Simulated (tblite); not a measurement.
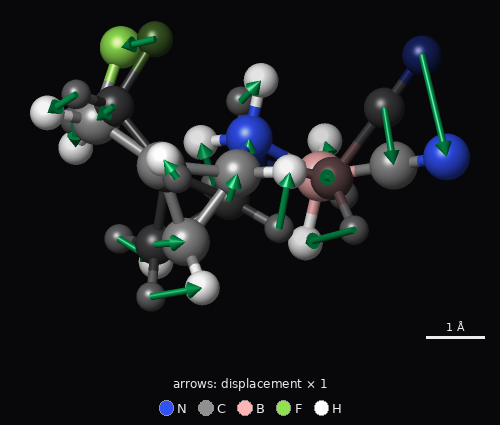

This is a relaxation of C5H10BFN2. The starting structure is drawn faded, the final one solid; green arrows show the displacements, at their true length. The two geometries are superimposed by the best rigid fit.

A ball-and-stick model, seen at a tilt.

The calculation used GFN2-xTB geometry optimisation, gas phase (tblite). 

**What happened in the run?**

An N atom moves most after the best rigid fit: 1.89 Å. By element the largest moves are N 1.89 Å, H 1.51 Å, C 1.01 Å, F 0.69 Å, B 0.43 Å. Near-neighbour distances that change, for instance: B–N 1.517 → 1.648 Å, H–N 1.078 → 1.017 Å, C–H 1.116 → 1.083 Å, H–N 1.038 → 1.019 Å. Bond angles that change, for instance: N–B–H 113.9° → 106.4°, B–N–C 107.1° → 113.7°, C–B–H 105.5° → 111.7°. Groups turn about C–N by about 50°, B–N by about 45°. Over 136 geometry steps the energy falls by 83.4 kJ/mol. Cost: 1.8 s on 1 thread of Intel(R) Xeon(R) Processor @ 2.70GHz, on a shared host.
